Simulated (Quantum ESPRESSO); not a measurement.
**Collinear magnetic orders of FeS2 (Marcasite) with Quantum ESPRESSO**

Wanted: the moments of FeS2 (Marcasite) and the energy of each order that was tried.

Method: PBE; plane waves with GBRV 1.5 PBE potentials, no spin-orbit coupling, in Quantum ESPRESSO 7.5.

The database entry behind the starting cell differs from later determinations by our own check (an axis about 0.6 % short against later determinations), so it need not match the best structure at ambient conditions.

## Step 1: The structure

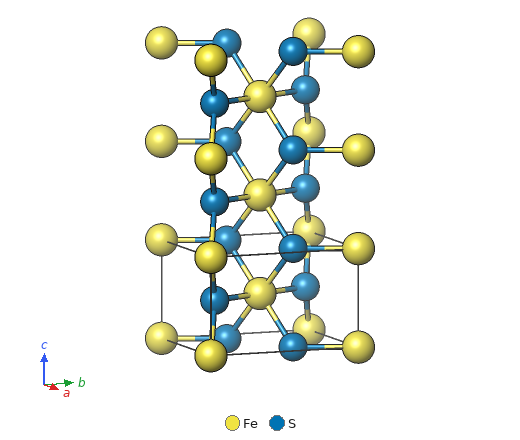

Start, viewed slightly off an axis; iron yellow, sulfur blue. 1×1×3 cells are drawn. Some periodic images of atoms are drawn too.

The cell comes from the Crystallography Open Database.

## Step 2: Run 1 (ferro ++)

The signs are those of the starting moments on the seeded atoms, the atoms that are given a moment.

Input file pw.in:

```
&CONTROL
  calculation = 'scf'
  prefix = 'pwscf'
  outdir = './tmp'
  pseudo_dir = './pseudo'
  disk_io = 'nowf'
/
&SYSTEM
  ibrav = 0
  nat = 6
  ntyp = 2
  ecutwfc = 40
  ecutrho = 280
  nbnd = 42
  occupations = 'smearing'
  smearing = 'fd'
  degauss = 0.00367493
  nspin = 2
  starting_magnetization(1) = 0.25
  starting_magnetization(2) = 0
/
&ELECTRONS
  conv_thr = 1.2d-08
  electron_maxstep = 150
  mixing_beta = 0.3
/
ATOMIC_SPECIES
Fe     55.8450 fe_pbe_v1.5.uspp.F.UPF
S      32.0600 s_pbe_v1.4.uspp.F.UPF
CELL_PARAMETERS angstrom
   4.4400000000    0.0000000000    0.0000000000
   0.0000000000    5.3900000000    0.0000000000
   0.0000000000    0.0000000000    3.3700000000
ATOMIC_POSITIONS crystal
Fe      0.0000000000    0.0000000000    0.0000000000
Fe      0.5000000000    0.5000000000    0.5000000000
S       0.2030000000    0.3750000000    0.0000000000
S       0.2970000000    0.8750000000    0.5000000000
S       0.7970000000    0.6250000000    0.0000000000
S       0.7030000000    0.1250000000    0.5000000000
K_POINTS automatic
6 6 6 0 0 0
```

Launch:

```console
$ OMP_NUM_THREADS=1 mpirun -n 2 pw.x -nk 2 -in pw.in > pw.out
```

The log of the run:

```text
Program PWSCF v.7.5 starts

     Message from routine setup:
     using ibrav=0 with symmetry is DISCOURAGED, use correct ibrav instead

     K-points division:     npool     =       2
     Subspace diagonalization in iterative solution of the eigenvalue problem:

     G-vector sticks info
     --------------------
     sticks:   dense  smooth     PW     G-vecs:    dense   smooth      PW
     Sum        1915    1089    337                42943    18597    3167

     Using Slab Decomposition

     bravais-lattice index     =            0
     lattice parameter (alat)  =       8.3904  a.u.
     unit-cell volume          =     544.2497 (a.u.)^3
     number of atoms/cell      =            6
     number of atomic types    =            2
     number of electrons       =        56.00
     number of Kohn-Sham states=           42
     kinetic-energy cutoff     =      40.0000  Ry
     charge density cutoff     =     280.0000  Ry
     scf convergence threshold =      1.2E-08
     mixing beta               =       0.3000
     number of iterations used =            8  plain     mixing
     Exchange-correlation=  SLA  PW   PBX  PBC
                           (   1   4   3   4   0   0   0)

     celldm(1)=   8.390384  celldm(2)=   0.000000  celldm(3)=   0.000000
     celldm(4)=   0.000000  celldm(5)=   0.000000  celldm(6)=   0.000000

     crystal axes: (cart. coord. in units of alat)
               a(1) = (   1.000000   0.000000   0.000000 )
               a(2) = (   0.000000   1.213964   0.000000 )
               a(3) = (   0.000000   0.000000   0.759009 )

     reciprocal axes: (cart. coord. in units 2 pi/alat)
               b(1) = (  1.000000  0.000000  0.000000 )
               b(2) = (  0.000000  0.823748  0.000000 )
               b(3) = (  0.000000  0.000000  1.317507 )

     PseudoPot. # 1 for Fe read from file:
     fe_pbe_v1.5.uspp.F.UPF
     Pseudo is Ultrasoft + core correction, Zval = 16.0
     Generated by new atomic code, or converted to UPF format
     Using radial grid of  861 points,  6 beta functions with:
                l(1) =   0
                l(2) =   0
                l(3) =   1
                l(4) =   1
                l(5) =   2
                l(6) =   2
     Q(r) pseudized with  8 coefficients,  rinner =    1.000   1.000   1.000
                                                       1.000   1.000

     PseudoPot. # 2 for S  read from file:
     s_pbe_v1.4.uspp.F.UPF
     Pseudo is Ultrasoft + core correction, Zval =  6.0
     Generated by new atomic code, or converted to UPF format
     Using radial grid of  907 points,  6 beta functions with:
                l(1) =   0
                l(2) =   0
                l(3) =   1
                l(4) =   1
                l(5) =   2
                l(6) =   2
     Q(r) pseudized with  8 coefficients,  rinner =    1.300   1.300   1.300
                                                       1.300   1.300

     atomic species   valence    mass     pseudopotential
     Fe               16.00    55.84500     Fe( 1.00)
     S                 6.00    32.06000     S ( 1.00)

     Starting magnetic structure
     atomic species   magnetization
     Fe              0.250
     S               0.000

      8 Sym. Ops., with inversion, found ( 4 have fractional translation)

   Cartesian axes

     site n.     atom                  positions (alat units)
         1        Fe     tau(   1) = (   0.0000000   0.0000000   0.0000000  )
         2        Fe     tau(   2) = (   0.5000000   0.6069820   0.3795045  )
         3        S      tau(   3) = (   0.2030000   0.4552365   0.0000000  )
         4        S      tau(   4) = (   0.2970000   1.0622185   0.3795045  )
         5        S      tau(   5) = (   0.7970000   0.7587275   0.0000000  )
         6        S      tau(   6) = (   0.7030000   0.1517455   0.3795045  )

     number of k points=    64  Fermi-Dirac smearing, width (Ry)=  0.0037
                       cart. coord. in units 2pi/alat
        k(    1) = (   0.0000000   0.0000000   0.0000000), wk =   0.0046296
        k(    2) = (   0.0000000   0.0000000   0.2195846), wk =   0.0092593
        k(    3) = (   0.0000000   0.0000000   0.4391691), wk =   0.0092593
        k(    4) = (   0.0000000   0.0000000  -0.6587537), wk =   0.0046296
        k(    5) = (   0.0000000   0.1372913   0.0000000), wk =   0.0092593
        [... 59 further k-points ...]

     Dense  grid:    42943 G-vectors     FFT dimensions: (  48,  60,  36)

     Smooth grid:    18597 G-vectors     FFT dimensions: (  36,  48,  30)

     Check: negative core charge=   -0.000025
     Generating pointlists ...
     new r_m :   0.2056 (alat units)  1.7251 (a.u.) for type    1
     new r_m :   0.2056 (alat units)  1.7251 (a.u.) for type    2

     Initial potential from superposition of free atoms

     starting charge      53.9998, renormalised to      56.0000
     Starting wfcs are   42 randomized atomic wfcs

     Self-consistent Calculation

     iteration #  1     ecut=    40.00 Ry     beta= 0.30
     Davidson diagonalization with overlap
     ethr =  1.00E-02,  avg # of iterations =  6.0

     total energy              =    -597.06171184 Ry
     estimated scf accuracy    <       0.61799286 Ry

     total magnetization       =     3.45 Bohr mag/cell
     absolute magnetization    =     4.98 Bohr mag/cell

     iteration #  2     ecut=    40.00 Ry     beta= 0.30
     Davidson diagonalization with overlap
     ethr =  1.10E-03,  avg # of iterations =  2.0

     total energy              =    -597.09863634 Ry
     estimated scf accuracy    <       0.69809422 Ry

     total magnetization       =     2.40 Bohr mag/cell
     absolute magnetization    =     3.92 Bohr mag/cell

     iteration #  3     ecut=    40.00 Ry     beta= 0.30
     Davidson diagonalization with overlap
     ethr =  1.10E-03,  avg # of iterations =  1.2

     total energy              =    -597.17880402 Ry
     estimated scf accuracy    <       0.18889688 Ry

     total magnetization       =     2.80 Bohr mag/cell
     absolute magnetization    =     4.31 Bohr mag/cell

     [... further iterations left out ...]

     iteration # 13     ecut=    40.00 Ry     beta= 0.30
     Davidson diagonalization with overlap
     ethr =  2.34E-08,  avg # of iterations =  1.9

     total energy              =    -597.31588765 Ry
     estimated scf accuracy    <       0.00000413 Ry

     total magnetization       =     0.00 Bohr mag/cell
     absolute magnetization    =     0.01 Bohr mag/cell

     iteration # 14     ecut=    40.00 Ry     beta= 0.30
     Davidson diagonalization with overlap
     ethr =  7.38E-09,  avg # of iterations =  2.3

     total energy              =    -597.31588997 Ry
     estimated scf accuracy    <       0.00000063 Ry

     total magnetization       =    -0.00 Bohr mag/cell
     absolute magnetization    =     0.00 Bohr mag/cell

     iteration # 15     ecut=    40.00 Ry     beta= 0.30
     Davidson diagonalization with overlap
     ethr =  1.13E-09,  avg # of iterations =  3.7

     total energy              =    -597.31589025 Ry
     estimated scf accuracy    <       0.00000003 Ry

     total magnetization       =     0.00 Bohr mag/cell
     absolute magnetization    =     0.00 Bohr mag/cell

     iteration # 16     ecut=    40.00 Ry     beta= 0.30
     Davidson diagonalization with overlap
     ethr =  4.99E-11,  avg # of iterations =  4.4

     Magnetic moment per site  (integrated on atomic sphere of radius R)
     atom   1 (R=0.206)  charge= 13.9401  magn=  0.0000
     atom   2 (R=0.206)  charge= 13.9401  magn=  0.0000
     atom   3 (R=0.206)  charge=  3.5656  magn= -0.0000
     atom   4 (R=0.206)  charge=  3.5656  magn= -0.0000
     atom   5 (R=0.206)  charge=  3.5656  magn= -0.0000
     atom   6 (R=0.206)  charge=  3.5656  magn= -0.0000

     End of self-consistent calculation

     Number of k-points >= 100: set verbosity='high' to print the bands.

     the Fermi energy is    13.0872 ev

!    total energy              =    -597.31589035 Ry
     estimated scf accuracy    <          1.2E-09 Ry
     smearing contrib. (-TS)   =      -0.00000100 Ry
     internal energy E=F+TS    =    -597.31588935 Ry

     The total energy is F=E-TS. E is the sum of the following terms:
     one-electron contribution =    -337.32462681 Ry
     hartree contribution      =     198.47783897 Ry
     xc contribution           =     -92.50884751 Ry
     ewald contribution        =    -365.96025400 Ry

     total magnetization       =    -0.00 Bohr mag/cell
     absolute magnetization    =     0.00 Bohr mag/cell

     convergence has been achieved in  16 iterations

=------------------------------------------------------------------------------=
   JOB DONE.
=------------------------------------------------------------------------------=
```

It took 5.4 min on 2 MPI ranks of Arm Neoverse N1, shared host; peak memory 0.47 GiB; 11 min of CPU time.

The spin moment in the atom's sphere vanishes on all atoms.

This step gave:

```
smearing term TS       : 1.36e-5 eV
magnetization          : 0 μB
absolute magnetization : 0 μB
final state            : non-magnetic
```

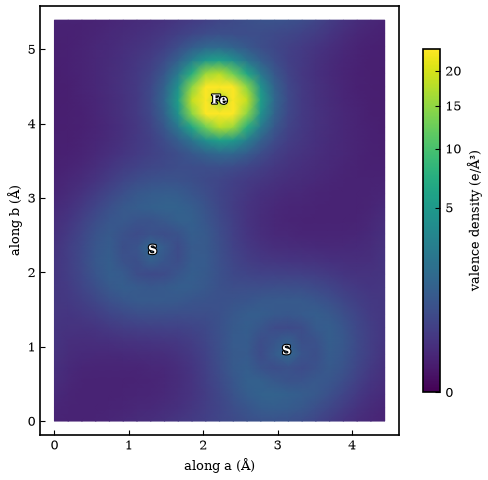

Valence density in the ab plane at fractional z = 0.000, with atoms of Fe and S within 0.2 Å of it. It is the smooth field of the valence electrons, not physical close to the nuclei. The map starts off the cell's origin, so that atoms lie inside it. The colour scale is stretched toward low values.

[end of part 1 of 2]

[Logs and program files are shortened in this print: banners, set-up blocks, solver, clock and traceback lines can be left out without a mark of their own.]

[Logs are printed without paths, hosts, clocks, repeated set-up lines and the standing remarks that a program may print on its own settings, such as how far it seeks lower states.]

[Hosts, paths, dates, database ids (printed as entryN), source tags and the programs' standing remarks are cut or masked in the printed files.]

[Where a cell is said to come from a database of computed structures, the database is the Materials Project.]
